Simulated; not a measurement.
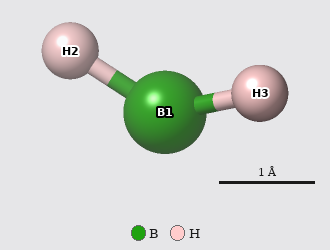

**Figure 1.** The starting structure (ball-and-stick view, seen at an oblique angle; atoms are numbered from 1 in the order of the input). Bond lengths as drawn: B–H 1.19 Å.

## Geometry relaxation of BH$_{2}$

The run: geometry relaxation of BH$_{2}$, multiplicity 2, SMILES [BH2]. Method and program: HSE06/6-311++G(2d,2p), ROKS.

Some settings of this run were made unusual or wrong on purpose. The geometry comes from this level: PBE0-D4/def2-TZVP. Figures and captions count atoms from 1; the log counts them from 0 in places.

**The input**
```yaml
crystal:
  periodic: [false, false, false]
  atoms:
    - {symbol: B, position_ang: [0.265070, -0.167660, 0.129730]}
    - {symbol: H, position_ang: [0.292070, 1.014920, 0.270850]}
    - {symbol: H, position_ang: [-0.557150, -0.847260, -0.400590]}
basis:
  gaussian:
    orbitals: 6-311++G_2d_2p_.json
    fitting: {mean_field: STO-3G}
magnetization:
  spin_polarized: false
  initial_magnetization: 1
hamiltonian:
  xc: hse06
relax:
  max_steps: 60
```

Launched with:
```bash
dft run input.yaml --threads 1 --pin off --max-ram 3480MiB --events-out events.jsonl --progress --plain --runs-dir runs
```

**What the program printed**
```
The last accepted step is kept in runs//last_step.txt (removed where the run ends without a failure and the disk answers)
Functional definition: HSE06
  name "HSE06"
  parameter a = 0.25
  parameter omega = 0.11/bohr
  exchange = pbe_x - a*pbe_x_sr(omega) + a*exact_x_sr(omega)
  correlation = pbe_c
7 factors; integrals over basis functions are off by at most 2.2e1 eV
7 factors; integrals over basis functions are off by at most 1.5e-2 eV
mean field evaluation 1: about -722.0634 eV, gradient 9.7e0 eV
mean field evaluation 2: about -722.0641 eV, gradient 9.7e0 eV
mean field evaluation 4: about -722.5835 eV, gradient 6.0e-1 eV
mean field evaluation 8: about -722.5851 eV, gradient 2.3e-3 eV
mean field evaluation 16: about -721.6581 eV, gradient 5.9e0 eV
mean field -722.58505798 eV, -26.5545110950 hartree, gradient 4.0e-5 eV, S^2 0.750000; 1 other end points of the search recorded, 0 dependent functions left out
the calculation of the forces begins
reference -722.58509903 eV, -26.5545126037 hartree; 4, 3 occupied and 43, 44 virtual orbitals, 7 factors
relax step   1: F+E_penalty+E_count = -722.58505798 eV  Δ(F+E_penalty+E_count) = +0.000e0 eV  max|allowed force component| = 1.127e0 eV/Å  Δτ_max = 0.0000 Å  (32 SCF iters, accepted)
these checks for a lower state are left out or cut short: starts, cluster_reference, orbital_swaps, neighbouring_geometries, increment
7 factors; integrals over basis functions are off by at most 2.2e1 eV
7 factors; integrals over basis functions are off by at most 1.6e-2 eV
mean field -722.79573826 eV, -26.5622534524 hartree, gradient 1.2e-5 eV, S^2 0.750000; 0 other end points of the search recorded, 0 dependent functions left out
the calculation of the forces begins
reference -722.79577287 eV, -26.5622547244 hartree; 4, 3 occupied and 43, 44 virtual orbitals, 7 factors
relax step   2: F+E_penalty+E_count = -722.79573826 eV  Δ(F+E_penalty+E_count) = -2.107e-1 eV  max|allowed force component| = 6.561e-1 eV/Å  Δτ_max = 0.1243 Å  (24 SCF iters, accepted)
these checks for a lower state are left out or cut short: starts, cluster_reference, orbital_swaps, neighbouring_geometries, increment
7 factors; integrals over basis functions are off by at most 2.2e1 eV
7 factors; integrals over basis functions are off by at most 1.6e-2 eV
mean field -722.81244774 eV, -26.5628675145 hartree, gradient 2.2e-5 eV, S^2 0.750000; 0 other end points of the search recorded, 0 dependent functions left out
the calculation of the forces begins
reference -722.81248178 eV, -26.5628687656 hartree; 4, 3 occupied and 43, 44 virtual orbitals, 7 factors
relax step   3: F+E_penalty+E_count = -722.81244774 eV  Δ(F+E_penalty+E_count) = -1.671e-2 eV  max|allowed force component| = 2.419e-1 eV/Å  Δτ_max = 0.0315 Å  (22 SCF iters, accepted)
these checks for a lower state are left out or cut short: starts, cluster_reference, orbital_swaps, neighbouring_geometries, increment
7 factors; integrals over basis functions are off by at most 2.2e1 eV
7 factors; integrals over basis functions are off by at most 1.6e-2 eV
mean field evaluation 32: about -722.8120 eV, gradient 6.0e-1 eV
mean field -722.81406169 eV, -26.5629268262 hartree, gradient 1.0e-5 eV, S^2 0.750000; 0 other end points of the search recorded, 0 dependent functions left out
the calculation of the forces begins
reference -722.81409612 eV, -26.5629280913 hartree; 4, 3 occupied and 43, 44 virtual orbitals, 7 factors
relax step   4: F+E_penalty+E_count = -722.81406169 eV  Δ(F+E_penalty+E_count) = -1.614e-3 eV  max|allowed force component| = 5.478e-2 eV/Å  Δτ_max = 0.0086 Å  (22 SCF iters, accepted)
these checks for a lower state are left out or cut short: starts, cluster_reference, orbital_swaps, neighbouring_geometries, increment
7 factors; integrals over basis functions are off by at most 2.2e1 eV
7 factors; integrals over basis functions are off by at most 1.6e-2 eV
mean field -722.81415163 eV, -26.5629301314 hartree, gradient 5.7e-5 eV, S^2 0.750000; 0 other end points of the search recorded, 0 dependent functions left out
the calculation of the forces begins
reference -722.81418597 eV, -26.5629313932 hartree; 4, 3 occupied and 43, 44 virtual orbitals, 7 factors
relax step   5: F+E_penalty+E_count = -722.81415163 eV  Δ(F+E_penalty+E_count) = -8.994e-5 eV  max|allowed force component| = 5.180e-4 eV/Å  Δτ_max = 0.0019 Å  (18 SCF iters, accepted)
```

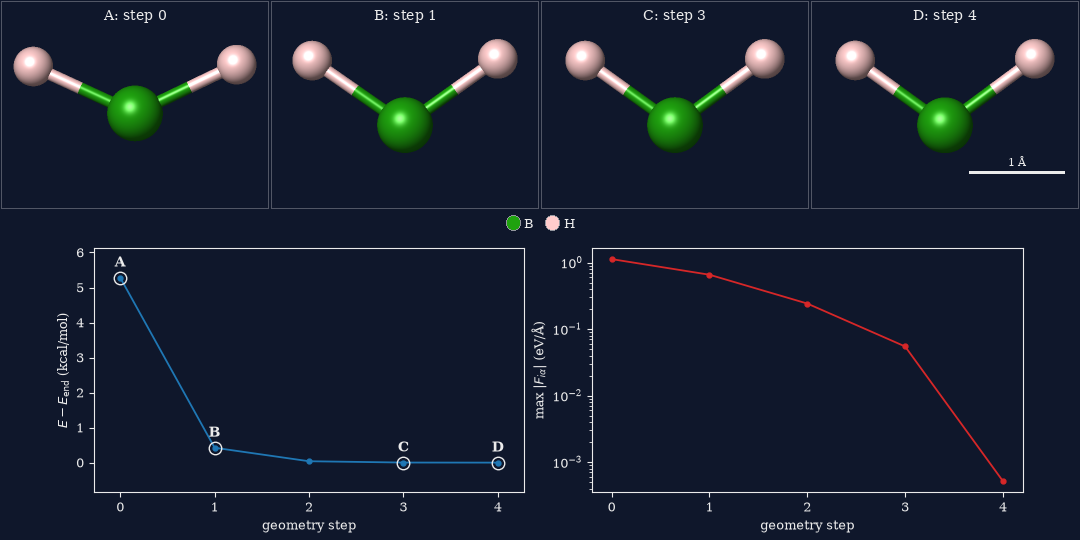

**Figure 2.** Frames of the relaxation (ball-and-stick view, seen on its broad side) above the curves, on which the letters mark them (the first geometry is step 0 here and step 1 in the log).

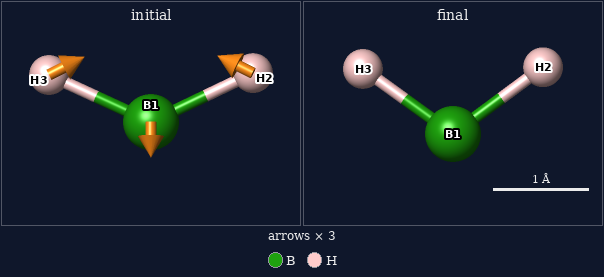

**Figure 3.** Before (left) and after (right) the relaxation, at one scale (ball-and-stick view, seen on its broad side). The orange arrows give the displacements, magnified 3 times. The energy falls by 5.28 kcal/mol in 4 geometry steps. Largest force component: 1.1 eV/Å at the start, 0.00052 eV/Å at the end. The largest moves after the best rigid fit, 0.14 Å, are those of H2 and H3. By element the largest moves are H 0.14 Å, B 0.13 Å. Among the contacts that change: B1–H2 1.191 → 1.180 Å. Among the angles that change: H2–B1–H3 129.4° → 107.4°. (Atoms are counted from 1 in the order of the input.)

```
7 factors; integrals over basis functions are off by at most 2.2e1 eV
7 factors; integrals over basis functions are off by at most 1.6e-2 eV
mean field -722.81415163 eV, -26.5629301314 hartree, gradient 5.7e-5 eV, S^2 0.750000; 1 other end points of the search recorded, 0 dependent functions left out
the calculation of the forces begins
reference -722.81418597 eV, -26.5629313932 hartree; 4, 3 occupied and 43, 44 virtual orbitals, 7 factors
Total energy: -722.81418597 eV, -26.5629313932 hartree
Atom 0 at     0.363764    -0.230084     0.178033 Å, force     0.000249    -0.000158     0.000122 eV/Å
Atom 1 at     0.192983     0.937061     0.207371 Å, force    -0.000325    -0.000361    -0.000219 eV/Å
Atom 2 at    -0.556756    -0.706976    -0.385414 Å, force     0.000076     0.000518     0.000097 eV/Å
Dipole moment:    -0.141226     0.089326    -0.069119 e Å
```

**Trajectory as extended XYZ (Å, eV, eV/Å), 5 frames, from step=1 to step=5**
```
3
Properties=species:S:1:pos:R:3:forces:R:3 step=1 energy=-722.58506
B     0.2651   -0.1677    0.1297    1.1267  -0.7126   0.5514
H     0.2921    1.0149    0.2708   -0.7770  -0.1122  -0.4447
H    -0.5572   -0.8473   -0.4006   -0.3497   0.8249  -0.1068
3
Properties=species:S:1:pos:R:3:forces:R:3 step=2 energy=-722.79574
B     0.3621   -0.2291    0.1772   -0.4620   0.2922  -0.2261
H     0.2065    0.9644    0.2178   -0.0015  -0.6561  -0.0708
H    -0.5687   -0.7354   -0.3951    0.4636   0.3638   0.2969
3
Properties=species:S:1:pos:R:3:forces:R:3 step=3 energy=-722.81245
B     0.3690   -0.2334    0.1806   -0.2419   0.1530  -0.1184
H     0.1908    0.9396    0.2064    0.0686  -0.1914   0.0178
H    -0.5598   -0.7062   -0.3870    0.1733   0.0384   0.1006
3
Properties=species:S:1:pos:R:3:forces:R:3 step=4 energy=-722.81406
B     0.3623   -0.2291    0.1773    0.0548  -0.0346   0.0268
H     0.1939    0.9371    0.2079   -0.0190   0.0356  -0.0068
H    -0.5562   -0.7079   -0.3852   -0.0357  -0.0010  -0.0200
3
Properties=species:S:1:pos:R:3:forces:R:3 step=5 energy=-722.81415
B     0.3638   -0.2301    0.1780    0.0002  -0.0002   0.0001
H     0.1930    0.9371    0.2074   -0.0003  -0.0004  -0.0002
H    -0.5568   -0.7070   -0.3854    0.0001   0.0005   0.0001
```

**Outcome**

| quantity | value |
| --- | --- |
| outcome | converged |
| total energy | −26.562931 hartree |
| basis functions | 47 |
| largest force | 0.001 eV/Å |
| ⟨S²⟩ | 0.750 |
| SCF solution under orbital rotations | stable |
| dipole moment | 0.87 D |
| hardware | 1 thread of Arm Neoverse V2, 24 GiB of memory available, shared host |
| wall time | 3.6 s |
| peak memory | 0.16 GiB |

**Diagnosis**

Some settings of this run were drawn to be unusual or wrong (fitting set to STO-3G (from def2-universal-jkfit)). It converged; results that depend on the unusual settings are not reference values.
